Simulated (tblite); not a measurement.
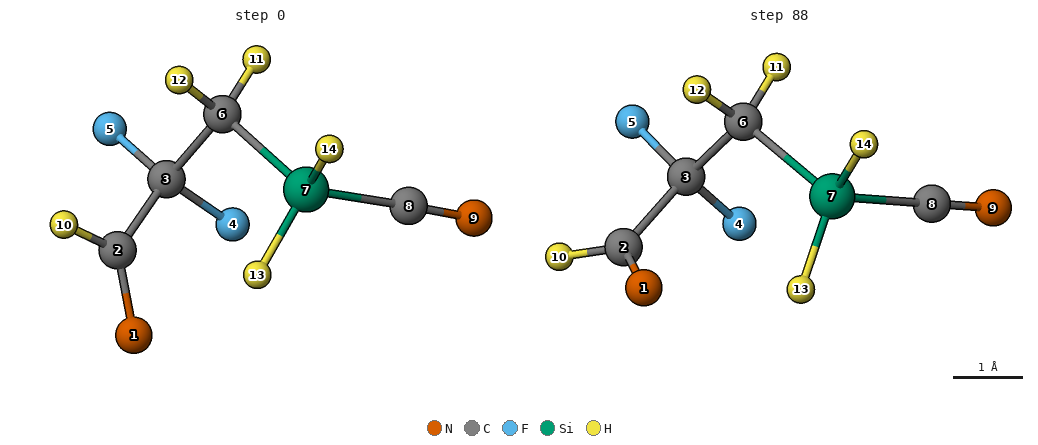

The structure of C4H5F2N2Si (multiplicity 2) before (left) and after (right) a relaxation, at one scale.

The picture is a ball-and-stick view, seen at a tilt.

Computed with GFN2-xTB geometry optimisation, gas phase in tblite 0.8.0. 

Describe what moved and what it gained.

The energy falls by 0.726 eV in 88 geometry steps. The atom that moves furthest after the best rigid fit is H10 (1.40 Å). By element the largest moves are H 1.40 Å, N 1.24 Å, C 0.21 Å, F 0.19 Å, Si 0.18 Å. Among the contacts that change: Si7–C8 1.812 → 1.872 Å, N1–C2 1.263 → 1.214 Å, C2–C3 1.501 → 1.546 Å, C3–F4 1.400 → 1.362 Å. Bond angles that change, for instance: H13–Si7–H14 107.6° → 115.9°, C6–Si7–H13 105.6° → 113.7°, F4–C3–C6 104.0° → 111.6°. Among other motions, groups turn about C2–C3 by about 85°.

The GFN2-xTB geometry optimisation behind this (14 atoms in its input) took 0.51 s of wall time on one thread of Arm Neoverse V2, with a peak memory of 0.18 GiB. The host was shared, so the time is rough.
